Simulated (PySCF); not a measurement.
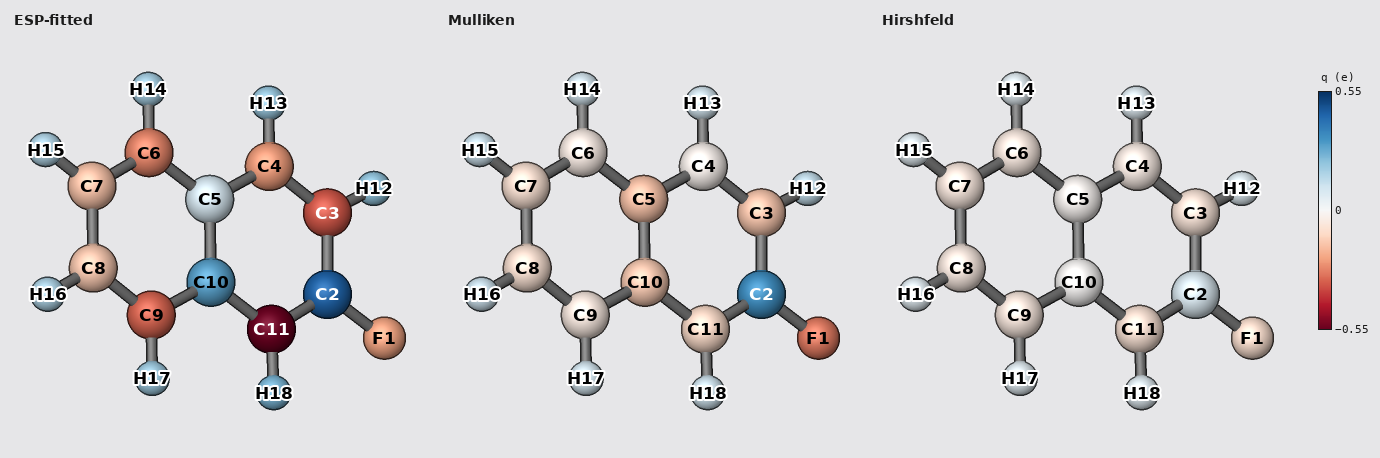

Atomic charges of one calculation by 3 schemes, on one colour scale. The geometry was computed by an optimisation with PBE0-D3(BJ)/def2-SVP. No frequency run is at hand to confirm it as a minimum. Computed with PBE0/pcSseg-1 in acetonitrile (IEF-PCM) (PySCF 2.14.0).

### Which scheme gives the most polar picture (largest mean size of the charges)?

The ESP-fitted charges are the largest in size here, and the Hirshfeld charges the smallest.

### On which atom do the schemes disagree most?

On C11 (from −0.55 to −0.08 e).

List the charges (e), one line for each set of equivalent atoms.

```
atom  ESP-fitted  Mulliken  Hirshfeld
  F1       −0.22     −0.29      −0.09
  C2        0.44      0.34       0.08
  C3       −0.34     −0.15      −0.07
  C4       −0.23     −0.03      −0.04
  C5        0.09     −0.16      −0.01
  C6       −0.27     −0.04      −0.05
  C7       −0.16     −0.08      −0.06
  C8       −0.14     −0.08      −0.05
  C9       −0.32     −0.05      −0.05
 C10        0.30     −0.14      −0.01
 C11       −0.55     −0.10      −0.08
 H12        0.22      0.13       0.06
 H13        0.20      0.10       0.07
 H14        0.18      0.10       0.06
 H15        0.17      0.11       0.06
 H16        0.17      0.12       0.06
 H17        0.20      0.10       0.06
 H18        0.25      0.11       0.06
```

The PBE0/pcSseg-1 NMR shielding run behind this (18 atoms in its input) took 44 s of wall time on one thread (processor not recorded).
